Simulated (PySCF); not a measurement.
**Run report: C4H4O2, NMR shielding calculation**

The run: NMR shielding calculation of C4H4O2 (methyl propiolate), SMILES C#CC(=O)OC. Method and program: GIAO B3LYP/pcSseg-2 NMR shielding, non-relativistic, gas phase (PySCF 2.14.0).

The geometry comes from this level: PBE0-D3(BJ)/def2-SVP. Figures and captions count atoms from 1; the log counts them from 0 in places.

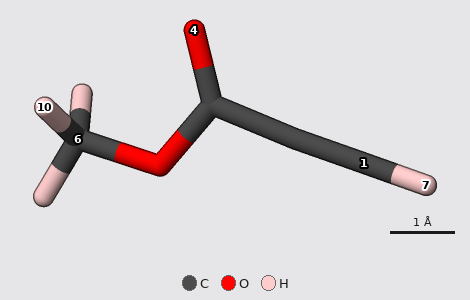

Fig. 1: The input geometry (stick view, seen at a tilt; atoms are numbered from 1 in the order of the input). Bond lengths as drawn: C–C 1.21 to 1.45 Å, C–H 1.08 to 1.10 Å and C–O 1.20 to 1.42 Å.

### Key numbers

| quantity | value |
| --- | --- |
| outcome | converged |
| total energy | −305.334409 hartree |
| HOMO | −8.07 eV |
| LUMO | −1.65 eV |
| dipole moment | 1.92 D |
| isotropic shielding, C | 17.9 to 124.7 ppm |
| isotropic shielding, O | −122.1 to 126.6 ppm |
| isotropic shielding, H | 27.7 to 29.0 ppm |
| hardware | 1 CPU thread, shared host |
| wall time | 21 s |
| peak memory | 1 GiB |

### The input
```
{"job": {"kind": "nmr", "xc": "B3LYP", "basis": "pcSseg-2", "pop": false}, "charge": 0, "multiplicity": 1}
C      2.896939     0.255174    -0.059867
C      1.695133     0.340621     0.052162
C      0.260162     0.524603     0.187292
O     -0.289389     1.593340     0.151132
O     -0.361868    -0.641765     0.357252
C     -1.771462    -0.568082     0.498932
H      3.964105     0.174276    -0.164309
H     -2.229725    -0.115046    -0.392480
H     -2.119101    -1.599807     0.622709
H     -2.044794     0.036687     1.375940
```

The first line tells a small driver script what to run in PySCF; the rest is the geometry in Å.

Launch command:
```bash
OMP_NUM_THREADS=1 python <driver script> task.json out
```

### Log
```
coarse grid: 9000 points
cycle   1  E = -305.1576857086  dE =  9.891e-01  |g| = 9.838e-01  |ddm| = 2.337e+00
cycle   2  E = -304.6514058323  dE =  5.063e-01  |g| = 1.900e+00  |ddm| = 2.320e+00
cycle   3  E = -305.3020374596  dE = -6.506e-01  |g| = 3.875e-01  |ddm| = 1.762e+00
cycle   4  E = -305.3293774619  dE = -2.734e-02  |g| = 1.231e-01  |ddm| = 3.081e-01
cycle   5  E = -305.3316265223  dE = -2.249e-03  |g| = 3.668e-02  |ddm| = 8.453e-02
cycle   6  E = -305.3319265267  dE = -3.000e-04  |g| = 7.084e-03  |ddm| = 4.283e-02
cycle   7  E = -305.3319361854  dE = -9.659e-06  |g| = 2.197e-03  |ddm| = 6.402e-03
final grid: 88736 points
cycle   8  E = -305.3343998182  dE = -5.349e-05  |g| = 6.471e-03  |ddm| = 3.760e-02
cycle   9  E = -305.3343730685  dE =  2.675e-05  |g| = 1.267e-02  |ddm| = 1.264e-02
cycle  10  E = -305.3344079703  dE = -3.490e-05  |g| = 2.177e-03  |ddm| = 9.533e-03
cycle  11  E = -305.3344090106  dE = -1.040e-06  |g| = 4.012e-04  |ddm| = 1.715e-03
cycle  12  E = -305.3344090272  dE = -1.662e-08  |g| = 2.650e-04  |ddm| = 4.155e-04
cycle  13  E = -305.3344090393  dE = -1.210e-08  |g| = 8.541e-05  |ddm| = 1.868e-04
cycle  14  E = -305.3344090407  dE = -1.427e-09  |g| = 2.467e-05  |ddm| = 7.152e-05
cycle  15  E = -305.3344090408  dE = -1.125e-10  |g| = 4.207e-06  |ddm| = 1.902e-05
```

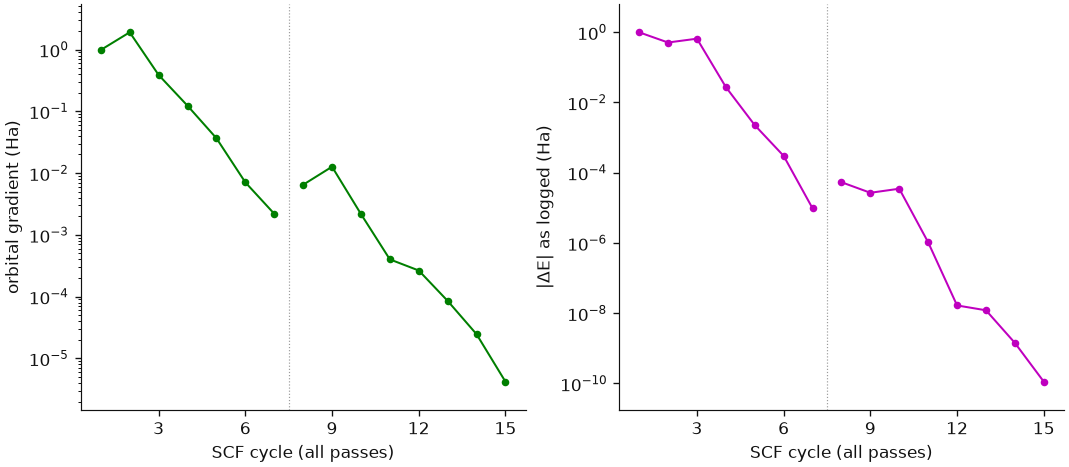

Fig. 2: Convergence of the self-consistent field: orbital gradient and size of the energy change against the SCF cycle. The dotted line marks the change from a coarse to the final integration grid. The first 7 cycles use a coarse grid, the final grid takes over at cycle 8, and the field converges after 15 cycles in all.

```
converged SCF energy = -305.3344090408

GIAO shielding tensors (ppm)
atom      isotropic    diamagn.    paramagn.     s11        s22        s33       span
  0 C      100.914     263.084    -162.171     25.672     42.503    234.565    208.893
  1 C       99.547     257.656    -158.109     -5.506     11.942    292.206    297.712
  2 C       17.905     251.127    -233.222    -84.027     65.744     71.999    156.026
  3 O     -122.122     397.865    -519.987   -404.897   -258.240    296.772    701.668
  4 O      126.565     393.111    -266.546    -64.187    217.818    226.065    290.252
  5 C      124.710     236.698    -111.988     93.201    110.352    170.577     77.377
  6 H       29.014      31.982      -2.968     24.635     24.948     37.459     12.825
  7 H       27.680      28.956      -1.276     24.493     25.687     32.861      8.368
  8 H       27.879      28.220      -0.341     24.573     26.511     32.554      7.982
  9 H       27.687      28.527      -0.840     24.495     25.686     32.881      8.386
```

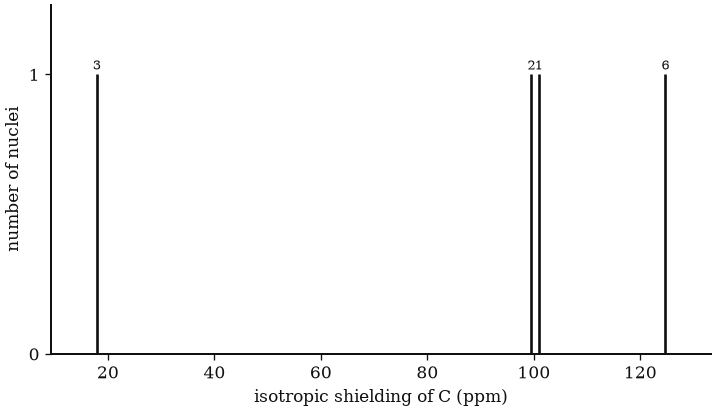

Fig. 3: Isotropic shieldings of the carbon nuclei in this fixed geometry, labelled by atom number; shielding grows to the right, so chemical shift grows to the left. The least shielded is C3 (17.9 ppm), the most shielded C6 (124.7 ppm).

Hardware used: one thread of Intel Xeon 6975P-C. The machine was shared with other jobs.
